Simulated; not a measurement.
# NaCl (001) on SrMoO3(001): work function and capacitance, part 3 of 7

How does NaCl (001) on SrMoO3(001) act as a gate dielectric or work-function layer?

Plane-wave DFT, PBE-D3(BJ), built-in PAW.

So far, work function, upper face (eV): step 2 (the bare metal) 2.96; step 3 (17 atoms, units 1) 2.99.

### 6. Field on, atoms free, 17 atoms, units 1, field 0.1 V/Å

Now the atoms may follow the field. A weak field makes forces of meV/Å to tens of meV/Å, so the force tolerance is set well below the usual one.

Input file input.yaml:

```yaml
crystal:
  lattice:
    - [3.98808225, 0.0, 0.0]
    - [0.0, 3.98808225, 0.0]
    - [0.0, 0.0, 31.2489831199]
  atoms:
    - { symbol: Sr, position: [0.0, 0.0, 0.2880093719] }
    - { symbol: O, position: [0.5, 0.5, 0.2880093719] }
    - { symbol: Mo, position: [0.5, 0.5, 0.3513009234] }
    - { symbol: O, position: [0.0, 0.5, 0.3513009234] }
    - { symbol: O, position: [0.5, 0.0, 0.3513009234] }
    - { symbol: Sr, position: [0.0, 0.0, 0.4145924748] }
    - { symbol: O, position: [0.5, 0.5, 0.4145924748] }
    - { symbol: Mo, position: [0.5, 0.5, 0.4769194725] }
    - { symbol: O, position: [0.0, 0.5, 0.477065635] }
    - { symbol: O, position: [0.5, 0.0, 0.477065635] }
    - { symbol: Sr, position: [0.0, 0.0, 0.5451743363] }
    - { symbol: O, position: [0.5, 0.5, 0.5402118415] }
    - { symbol: Mo, position: [0.5, 0.5, 0.6017894576] }
    - { symbol: O, position: [0.0, 0.5, 0.6036122567] }
    - { symbol: O, position: [0.5, 0.0, 0.6036122567] }
    - { symbol: Na, position: [0.5, 0.5, 0.7287338525] }
    - { symbol: Cl, position: [0.0, 0.0, 0.727534371] }
kpoints:
  mp_grid: { grid: [8, 8, 1] }
hamiltonian:
  xc: pbe
  dispersion: d3bj
scf:
  occupations: { method: fermi_dirac, width: 0.1 }
  convergence: { dr2_threshold: 1.0e-10 }
efield:
  axis: 3
  dipole_correction: true
  ramp_position: 0.97
  ramp_width: 0.06
  amplitude: 0.1
relax:
  f_tol: 0.001
  max_steps: 60
  constraints: [{ sites: [0, 1, 2, 3, 4, 5, 6] }]
output:
  write_potential: true
  write_density: true
  volumetric_format: npy
```

Started as:

```
dft run input.yaml --threads 8 --pin off --max-ram 12288MiB --backend cpu --events-out ev --progress --plain --runs-dir out
```

Numbers of over 12 decimals in the logs are rounded to 6 here.

What it wrote:

```text
[...]
Crystal: 17 atoms, lattice volume = 497.009 Å³
Basis set: ecut = 420 eV, 9729 PW (Γ), exchange–correlation on 54×54×432 points (8 copies of the dense FFT grid, shifted against one another)
Bands: 88, of which v1, the nominal top of the filled ones, is band 71 counted from 1 (70 counted from 0)
Symmetry: 8 space group operations
[...]
k-points: 15 of 64
[...]
SCF iter   1: F=—  HF=-33214.174831 eV  |F-HF|=—  |Δ(HF+E_count)|=         —  Δρ=1.19e-1  dr2=9.82e1  ethr=3.10e-3  p=0.149 e·Å  D=5.43e-2 V/Å  ΔV_dip=-1.70 eV  dr2_dipole=3.71e0  V_vac-E_F(+/−)=5.68/4.51 eV  ⟨swp⟩=12.4  Hψ=7523  notcnv=0
[...]
SCF iter  38: F=-33191.642429 eV  HF=-33191.642429 eV  |F-HF|=2.55e-10  |Δ(HF+E_count)|=  1.31e-10  Δρ=5.06e-8  dr2=7.39e-11  ethr=1.00e-12  p=0.074 e·Å  D=2.70e-2 V/Å  ΔV_dip=-0.84 eV  dr2_dipole=4.52e-11  V_vac-E_F(+/−)=3.76/1.73 eV  ⟨swp⟩=6.8  Hψ=7842  notcnv=0
[...]
SCF 1 converged in 38 iterations: F = -33191.642429 eV  dr2 = 7.39e-11
[...]
relax step   1: F+E_penalty+E_count = -33191.64242870 eV  Δ(F+E_penalty+E_count) = +0.000e0 eV  max|allowed force component| = 4.141e-2 eV/Å  Δτ_max = 0.0000 Å  (38 SCF iters, accepted)
[...]
SCF iter  10: F=-33191.643033 eV  HF=-33191.643033 eV  |F-HF|=2.11e-10  |Δ(HF+E_count)|=  5.82e-11  Δρ=3.20e-8  dr2=9.62e-12  ethr=1.00e-12  p=0.097 e·Å  D=3.52e-2 V/Å  ΔV_dip=-1.10 eV  dr2_dipole=3.10e-12  V_vac-E_F(+/−)=3.50/1.73 eV  ⟨swp⟩=8.0  Hψ=6997  notcnv=0
[...]
SCF 2 converged in 10 iterations: F = -33191.643033 eV  dr2 = 9.62e-12
relax step   2: F+E_penalty+E_count = -33191.64303325 eV  Δ(F+E_penalty+E_count) = -6.046e-4 eV  max|allowed force component| = 1.956e-2 eV/Å  Δτ_max = 0.0388 Å  (10 SCF iters, accepted)
SCF iter   1: F=—  HF=-33191.640983 eV  |F-HF|=—  |Δ(HF+E_count)|=         —  Δρ=1.15e-4  dr2=5.14e-4  ethr=3.12e-6  p=0.097 e·Å  D=3.52e-2 V/Å  ΔV_dip=-1.10 eV  dr2_dipole=3.14e-4  V_vac-E_F(+/−)=3.50/1.73 eV  ⟨swp⟩=5.1  Hψ=3049  notcnv=0  defer=18
[...]
SCF iter   9: F=-33191.643198 eV  HF=-33191.643198 eV  |F-HF|=1.09e-10  |Δ(HF+E_count)|=  2.91e-10  Δρ=6.08e-8  dr2=3.51e-11  ethr=1.00e-12  p=0.090 e·Å  D=3.27e-2 V/Å  ΔV_dip=-1.02 eV  dr2_dipole=1.84e-12  V_vac-E_F(+/−)=3.58/1.73 eV  ⟨swp⟩=7.8  Hψ=7128  notcnv=0
[...]
SCF 3 converged in 9 iterations: F = -33191.643198 eV  dr2 = 3.51e-11
relax step   3: F+E_penalty+E_count = -33191.64319795 eV  Δ(F+E_penalty+E_count) = -1.647e-4 eV  max|allowed force component| = 2.001e-3 eV/Å  Δτ_max = 0.0181 Å  (9 SCF iters, accepted)
[...]
relax step   4: F+E_penalty+E_count = -33191.64319883 eV  Δ(F+E_penalty+E_count) = -8.753e-7 eV  max|allowed force component| = 2.201e-3 eV/Å  Δτ_max = 0.0022 Å  (7 SCF iters, accepted)
SCF iter   1: F=—  HF=-33191.641799 eV  |F-HF|=—  |Δ(HF+E_count)|=         —  Δρ=1.62e-5  dr2=1.37e-6  ethr=5.20e-9  p=0.090 e·Å  D=3.27e-2 V/Å  ΔV_dip=-1.02 eV  dr2_dipole=2.26e-8  V_vac-E_F(+/−)=3.58/1.73 eV  ⟨swp⟩=2.5  Hψ=2802  notcnv=0  defer=18
[...]
SCF iter   7: F=-33191.643199 eV  HF=-33191.643199 eV  |F-HF|=2.69e-10  |Δ(HF+E_count)|=  1.31e-10  Δρ=4.06e-8  dr2=1.52e-11  ethr=1.00e-12  p=0.090 e·Å  D=3.27e-2 V/Å  ΔV_dip=-1.02 eV  dr2_dipole=5.84e-12  V_vac-E_F(+/−)=3.58/1.73 eV  ⟨swp⟩=7.9  Hψ=7545  notcnv=0
[...]
SCF 5 converged in 7 iterations: F = -33191.643199 eV  dr2 = 1.52e-11
relax step   5: F+E_penalty+E_count = -33191.64319902 eV  Δ(F+E_penalty+E_count) = -1.952e-7 eV  max|allowed force component| = 4.846e-4 eV/Å  Δτ_max = 0.0006 Å  (7 SCF iters, accepted)
[...]
SCF converged after 7 iterations
Free energy (F): -33191.643199 eV
[...]
Internal energy: -33191.471102 eV  (E = F + TS)
E sigma→0 (E₀):  -33191.557150 eV
Entropy (-TS):   -0.172097 eV (-10.123 meV/atom)
Fermi energy:    4.249678 eV
Dipole field:    D = 0.032674 V/Å  (p = 0.089743 e·Å, saw-weighted, corrected)
Work function:   not extracted (applied field tilts the vacuum); planar V_es + V_field profile in the machine report
[...]
--- Forces (eV/Å), atoms counted from 1 ---
  atom   1  Sr     0.00000000     0.00000000     0.85888048
  atom   2  O      0.00000000     0.00000000    -0.93673606
  atom   3  Mo     0.00000000     0.00000000    -0.25391756
  atom   4  O     -0.00000000     0.00000000    -0.01854133
  atom   5  O     -0.00000000     0.00000000    -0.01854133
  atom   6  Sr    -0.00000000     0.00000000     0.14629752
  atom   7  O      0.00000000     0.00000000     0.22270422
  atom   8  Mo     0.00000000     0.00000000     0.00011715
  atom   9  O      0.00000000     0.00000000    -0.00000091
  atom  10  O      0.00000000     0.00000000    -0.00000091
  atom  11  Sr     0.00000000     0.00000000     0.00016309
  atom  12  O     -0.00000000     0.00000000     0.00013943
  atom  13  Mo    -0.00000000     0.00000000    -0.00048463
  atom  14  O      0.00000000     0.00000000    -0.00000881
  atom  15  O      0.00000000     0.00000000    -0.00000881
  atom  16  Na     0.00000000     0.00000000     0.00002414
  atom  17  Cl    -0.00000000     0.00000000    -0.00004699
  max |Σ_I F_I| component: 3.87e-5 eV/Å
--- Band table (eV; the first three rows and the last of 15) ---
  k-point 0: bands = [... 67 lower, 0.7852, 2.3626, 2.4742, 2.7411, 2.7411, 2.7849, 3.7926, 3.7926, ... 13 higher]
  k-point 1: bands = [... 67 lower, 0.7928, 2.7341, 2.8443, 2.9246, 3.0726, 3.2547, 3.8060, 3.8838, ... 13 higher]
  k-point 2: bands = [... 67 lower, 0.8118, 2.7879, 3.7531, 3.7583, 3.8538, 3.8994, 4.1574, 4.3018, ... 13 higher]
  k-point 14: bands = [... 67 lower, 1.4876, 5.0841, 5.0841, 5.4589, 5.4589, 5.4613, 5.7533, 5.8542, ... 13 higher]
--- Relaxed structure (5 steps of the walk, 5 accepted, 0 SCFs on fresh bases) ---
  F+E_penalty+E_count = -33191.64319902 eV   max|allowed force component| = 4.846e-4 eV/Å
  atoms:
    - { symbol: Sr, position: [0.0, 0.0, 0.288009] }
    - { symbol: O, position: [0.5, 0.5, 0.288009] }
    - { symbol: Mo, position: [0.5, 0.5, 0.351301] }
    - { symbol: O, position: [0.0, 0.5, 0.351301] }
    - { symbol: O, position: [0.5, 0.0, 0.351301] }
    - { symbol: Sr, position: [0.0, 0.0, 0.414592] }
    - { symbol: O, position: [0.5, 0.5, 0.414592] }
    - { symbol: Mo, position: [0.5, 0.5, 0.476924] }
    - { symbol: O, position: [0, 0.5, 0.477065] }
    - { symbol: O, position: [0.5, 0.0, 0.477065] }
    - { symbol: Sr, position: [0, 0.0, 0.545168] }
    - { symbol: O, position: [0.5, 0.5, 0.540217] }
    - { symbol: Mo, position: [0.5, 0.5, 0.601780] }
    - { symbol: O, position: [0, 0.5, 0.603547] }
    - { symbol: O, position: [0.5, 0.0, 0.603547] }
    - { symbol: Na, position: [0.5, 0.5, 0.729314] }
    - { symbol: Cl, position: [0, 0.0, 0.726937] }
```

It took 63 s on 8 threads of Arm Neoverse V2, shared host; peak memory 2.1 GiB.

Relaxation path:

```csv
step,energy less that of the first step (eV),largest force component (eV/Å)
1,0.0000,0.0414
2,-0.0006,0.0196
3,-0.0008,0.0020
4,-0.0008,0.0022
5,-0.0008,0.0005
```

Forces are held to the 8 operations that the run works with; a distortion that breaks them can't arise in this run.

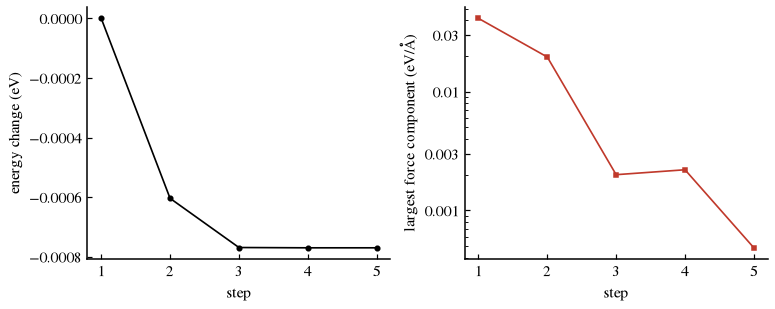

Energy and largest force along the relaxation.

The atoms that moved most (Å):

```csv
atom,dx,dy,dz,length
Cl17,0.000,0.000,-0.019,0.019
Na16,0.000,0.000,0.018,0.018
```

The relaxed structure:

```xyz
17
Lattice="3.9881 0.0000 0.0000 0.0000 3.9881 0.0000 0.0000 0.0000 31.2490" Properties=species:S:1:pos:R:3
Sr    0.0000    0.0000    9.0000
O     1.9940    1.9940    9.0000
Mo    1.9940    1.9940   10.9778
O     0.0000    1.9940   10.9778
O     1.9940    0.0000   10.9778
Sr    0.0000    0.0000   12.9556
O     1.9940    1.9940   12.9556
Mo    1.9940    1.9940   14.9034
O     0.0000    1.9940   14.9078
O     1.9940    0.0000   14.9078
Sr    0.0000    0.0000   17.0359
O     1.9940    1.9940   16.8812
Mo    1.9940    1.9940   18.8050
O     0.0000    1.9940   18.8602
O     1.9940    0.0000   18.8602
Na    1.9940    1.9940   22.7903
Cl    0.0000    0.0000   22.7160
```

Numbers from this step:

```
energy at zero smearing : -33191.5572 eV
dipole along the normal : 0.08974 e·Å
```

The relaxation took 5 steps and lowered the energy by 7.7e-4 eV; the largest force on the free atoms ends at 4.9e-4 eV/Å.

The dipole is 0.0897 e·Å.

### 7. Relaxing in the field, 17 atoms, units 1, field -0.1 V/Å

The opposite sign, again from the field-free geometry; the difference of the two cancels what relaxes without a field.

input.yaml, as its differences from that of step 6:

```diff
@@ -36,3 +36,3 @@
   ramp_width: 0.06
-  amplitude: 0.1
+  amplitude: -0.1
 relax:
```

What it wrote:

```text
[...]
Crystal: 17 atoms, lattice volume = 497.009 Å³
Basis set: ecut = 420 eV, 9729 PW (Γ), exchange–correlation on 54×54×432 points (8 copies of the dense FFT grid, shifted against one another)
Bands: 88, of which v1, the nominal top of the filled ones, is band 71 counted from 1 (70 counted from 0)
Symmetry: 8 space group operations
[...]
k-points: 15 of 64
[...]
SCF iter   1: F=—  HF=-33214.206605 eV  |F-HF|=—  |Δ(HF+E_count)|=         —  Δρ=1.19e-1  dr2=9.85e1  ethr=3.10e-3  p=-0.149 e·Å  D=-5.43e-2 V/Å  ΔV_dip=1.70 eV  dr2_dipole=4.15e0  V_vac-E_F(+/−)=4.52/5.71 eV  ⟨swp⟩=12.1  Hψ=7457  notcnv=0
[...]
SCF iter  23: F=-33191.658128 eV  HF=-33191.658128 eV  |F-HF|=2.04e-10  |Δ(HF+E_count)|=  4.66e-10  Δρ=3.62e-8  dr2=8.17e-12  ethr=1.00e-12  p=-0.230 e·Å  D=-8.38e-2 V/Å  ΔV_dip=2.62 eV  dr2_dipole=3.45e-13  V_vac-E_F(+/−)=2.16/2.43 eV  ⟨swp⟩=8.7  Hψ=7151  notcnv=0
SCF 1 converged in 23 iterations: F = -33191.658128 eV  dr2 = 8.17e-12
[...]
relax step   1: F+E_penalty+E_count = -33191.65812778 eV  Δ(F+E_penalty+E_count) = +0.000e0 eV  max|allowed force component| = 4.222e-2 eV/Å  Δτ_max = 0.0000 Å  (23 SCF iters, accepted)
[...]
SCF iter   9: F=-33191.658776 eV  HF=-33191.658776 eV  |F-HF|=2.18e-10  |Δ(HF+E_count)|=  2.04e-10  Δρ=8.72e-8  dr2=5.80e-11  ethr=1.00e-12  p=-0.253 e·Å  D=-9.21e-2 V/Å  ΔV_dip=2.88 eV  dr2_dipole=1.84e-12  V_vac-E_F(+/−)=2.42/2.43 eV  ⟨swp⟩=8.1  Hψ=7409  notcnv=0
SCF 2 converged in 9 iterations: F = -33191.658776 eV  dr2 = 5.80e-11
relax step   2: F+E_penalty+E_count = -33191.65877560 eV  Δ(F+E_penalty+E_count) = -6.478e-4 eV  max|allowed force component| = 1.940e-2 eV/Å  Δτ_max = 0.0369 Å  (9 SCF iters, accepted)
SCF iter   1: F=—  HF=-33191.656799 eV  |F-HF|=—  |Δ(HF+E_count)|=         —  Δρ=1.20e-4  dr2=5.53e-4  ethr=3.93e-6  p=-0.253 e·Å  D=-9.21e-2 V/Å  ΔV_dip=2.88 eV  dr2_dipole=3.34e-4  V_vac-E_F(+/−)=2.42/2.43 eV  ⟨swp⟩=3.7  Hψ=2811  notcnv=0  defer=28
[...]
SCF iter   9: F=-33191.658946 eV  HF=-33191.658946 eV  |F-HF|=1.67e-10  |Δ(HF+E_count)|=  1.02e-10  Δρ=8.51e-8  dr2=5.17e-11  ethr=1.00e-12  p=-0.246 e·Å  D=-8.97e-2 V/Å  ΔV_dip=2.80 eV  dr2_dipole=6.97e-13  V_vac-E_F(+/−)=2.35/2.43 eV  ⟨swp⟩=7.3  Hψ=7064  notcnv=0
SCF 3 converged in 9 iterations: F = -33191.658946 eV  dr2 = 5.17e-11
relax step   3: F+E_penalty+E_count = -33191.65894578 eV  Δ(F+E_penalty+E_count) = -1.702e-4 eV  max|allowed force component| = 1.880e-3 eV/Å  Δτ_max = 0.0202 Å  (9 SCF iters, accepted)
[...]
relax step   4: F+E_penalty+E_count = -33191.65894668 eV  Δ(F+E_penalty+E_count) = -8.998e-7 eV  max|allowed force component| = 1.948e-3 eV/Å  Δτ_max = 0.0021 Å  (7 SCF iters, accepted)
SCF iter   1: F=—  HF=-33191.656758 eV  |F-HF|=—  |Δ(HF+E_count)|=         —  Δρ=1.83e-5  dr2=1.58e-6  ethr=1.01e-8  p=-0.246 e·Å  D=-8.97e-2 V/Å  ΔV_dip=2.80 eV  dr2_dipole=1.42e-10  V_vac-E_F(+/−)=2.35/2.43 eV  ⟨swp⟩=2.8  Hψ=2803  notcnv=0  defer=27
[...]
SCF iter   7: F=-33191.658947 eV  HF=-33191.658947 eV  |F-HF|=3.06e-10  |Δ(HF+E_count)|=  5.09e-11  Δρ=4.54e-8  dr2=7.61e-12  ethr=1.00e-12  p=-0.246 e·Å  D=-8.97e-2 V/Å  ΔV_dip=2.80 eV  dr2_dipole=1.36e-12  V_vac-E_F(+/−)=2.35/2.43 eV  ⟨swp⟩=7.7  Hψ=7187  notcnv=0
SCF 5 converged in 7 iterations: F = -33191.658947 eV  dr2 = 7.61e-12
relax step   5: F+E_penalty+E_count = -33191.65894689 eV  Δ(F+E_penalty+E_count) = -2.106e-7 eV  max|allowed force component| = 2.582e-4 eV/Å  Δτ_max = 0.0009 Å  (7 SCF iters, accepted)
[...]
SCF converged after 7 iterations
Free energy (F): -33191.658947 eV
[...]
Internal energy: -33191.488132 eV  (E = F + TS)
E sigma→0 (E₀):  -33191.573540 eV
Entropy (-TS):   -0.170815 eV (-10.048 meV/atom)
Fermi energy:    4.389711 eV
Dipole field:    D = -0.089681 V/Å  (p = -0.246321 e·Å, saw-weighted, corrected)
Work function:   not extracted (applied field tilts the vacuum); planar V_es + V_field profile in the machine report
[...]
--- Forces (eV/Å), atoms counted from 1 ---
  atom   1  Sr     0.00000000     0.00000000     0.91165971
  atom   2  O      0.00000000     0.00000000    -1.01586805
  atom   3  Mo    -0.00000000     0.00000000    -0.19909786
  atom   4  O     -0.00000000     0.00000000    -0.03242210
  atom   5  O     -0.00000000     0.00000000    -0.03242210
  atom   6  Sr    -0.00000000     0.00000000     0.14623064
  atom   7  O     -0.00000000     0.00000000     0.22191538
  atom   8  Mo    -0.00000000     0.00000000    -0.00025816
  atom   9  O     -0.00000000     0.00000000     0.00005937
  atom  10  O     -0.00000000     0.00000000     0.00005937
  atom  11  Sr     0.00000000     0.00000000    -0.00010335
  atom  12  O     -0.00000000     0.00000000     0.00002004
  atom  13  Mo    -0.00000000     0.00000000     0.00017656
  atom  14  O     -0.00000000     0.00000000     0.00000688
  atom  15  O      0.00000000     0.00000000     0.00000688
  atom  16  Na    -0.00000000     0.00000000    -0.00002308
  atom  17  Cl    -0.00000000     0.00000000     0.00002581
  max |Σ_I F_I| component: 3.41e-5 eV/Å
--- Band table (eV; the first three rows and the last of 15) ---
  k-point 0: bands = [... 67 lower, 0.8458, 2.4999, 2.6109, 2.8761, 2.8761, 2.9243, 3.9262, 3.9262, ... 13 higher]
  k-point 1: bands = [... 67 lower, 0.7601, 2.8697, 2.9810, 3.0609, 3.2057, 3.3929, 3.9398, 4.0175, ... 13 higher]
  k-point 2: bands = [... 67 lower, 0.8264, 2.9236, 3.8906, 3.8933, 3.9854, 4.0343, 4.2948, 4.4349, ... 13 higher]
  k-point 14: bands = [... 67 lower, 1.6171, 5.2189, 5.2189, 5.5379, 5.5936, 5.5936, 5.8896, 5.9882, ... 13 higher]
--- Relaxed structure (5 steps of the walk, 5 accepted, 0 SCFs on fresh bases) ---
  F+E_penalty+E_count = -33191.65894689 eV   max|allowed force component| = 2.582e-4 eV/Å
  atoms:
    - { symbol: Sr, position: [0.0, 0.0, 0.288009] }
    - { symbol: O, position: [0.5, 0.5, 0.288009] }
    - { symbol: Mo, position: [0.5, 0.5, 0.351301] }
    - { symbol: O, position: [0.0, 0.5, 0.351301] }
    - { symbol: O, position: [0.5, 0.0, 0.351301] }
    - { symbol: Sr, position: [0.0, 0.0, 0.414592] }
    - { symbol: O, position: [0.5, 0.5, 0.414592] }
    - { symbol: Mo, position: [0.5, 0.5, 0.476915] }
    - { symbol: O, position: [0, 0.5, 0.477078] }
    - { symbol: O, position: [0.5, 0.0, 0.477078] }
    - { symbol: Sr, position: [0, 0.0, 0.545150] }
    - { symbol: O, position: [0.5, 0.5, 0.540210] }
    - { symbol: Mo, position: [0.5, 0.5, 0.601800] }
    - { symbol: O, position: [0, 0.5, 0.603680] }
    - { symbol: O, position: [0.5, 0.0, 0.603680] }
    - { symbol: Na, position: [0.5, 0.5, 0.728289] }
    - { symbol: Cl, position: [0, 0.0, 0.728314] }
```

Run time: 54 s. Hardware: 8 threads; peak memory 2.1 GiB.

The steps of the relaxation:

```csv
step,energy less that of the first step (eV),largest force component (eV/Å)
1,0.0000,0.0422
2,-0.0006,0.0194
3,-0.0008,0.0019
4,-0.0008,0.0019
5,-0.0008,0.0003
```

The run keeps the 8 symmetry operations that it works with, so distortions that break them were not tested.

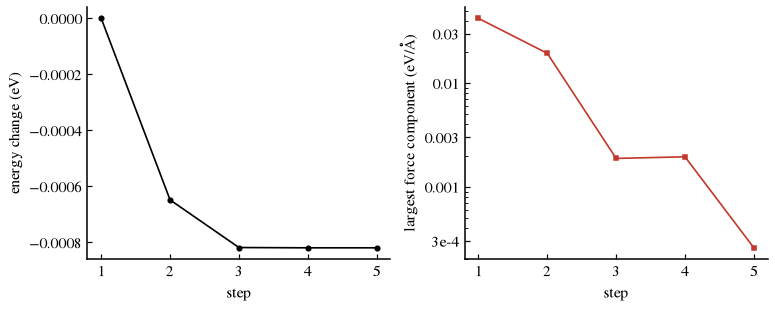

Energy and largest force along the relaxation.

The atoms that moved most (Å):

```csv
atom,dx,dy,dz,length
Cl17,0.000,0.000,0.024,0.024
Na16,0.000,0.000,-0.014,0.014
```

This step gave:

```
energy at zero smearing : -33191.5735 eV
dipole along the normal : -0.2463 e·Å
```

The relaxation took 5 steps and lowered the energy by 8.2e-4 eV; the largest force on the free atoms ends at 2.6e-4 eV/Å.

The dipole is -0.246 e·Å.

(Part 3 of 7 ends here.)

[Logs are printed without paths, hosts, clocks, repeated set-up lines and the standing remarks that a program may print on its own settings, such as how far it seeks lower states.]

[Hosts, paths, dates, database ids (printed as entryN), source tags and the programs' standing remarks are cut or masked in the printed files.]

[Maps of the electrostatic potential energy from the program leave out the sawtooth potential of an applied field or a dipole correction, so their vacuum need not be flat; planar profiles and work functions include it.]
